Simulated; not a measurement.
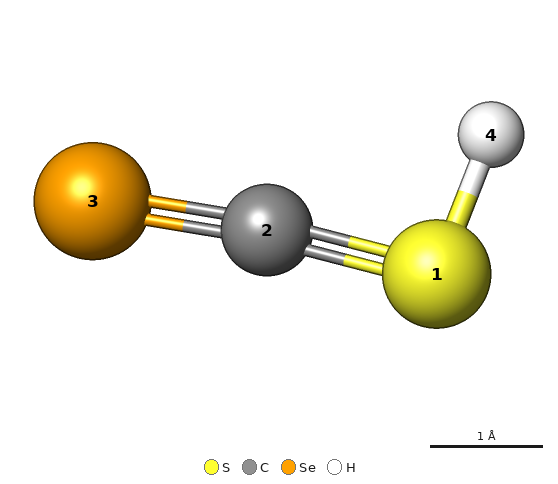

The view is orthographic, and the bar gives the scale. Charge +1, singlet. Computed geometry: PBE0-D4/def2-TZVP optimisation. No frequency run is at hand to confirm it as a minimum.

Give an XYZ file in the frame of the picture: x to the right, y up, z towards the viewer, origin at the mean of the atomic positions.

```xyz
4
CHSSe
S    1.03  -0.58   0.35
C   -0.49  -0.18  -0.06
Se  -2.06   0.08  -0.45
H    1.52   0.68   0.16
```

Cost: the PBE0-D4/def2-TZVP relaxation behind this (4 atoms in its input) took 11 s of wall time on 2 threads of Intel Xeon 6975P-C. The host was shared with other jobs. The program was a development build.
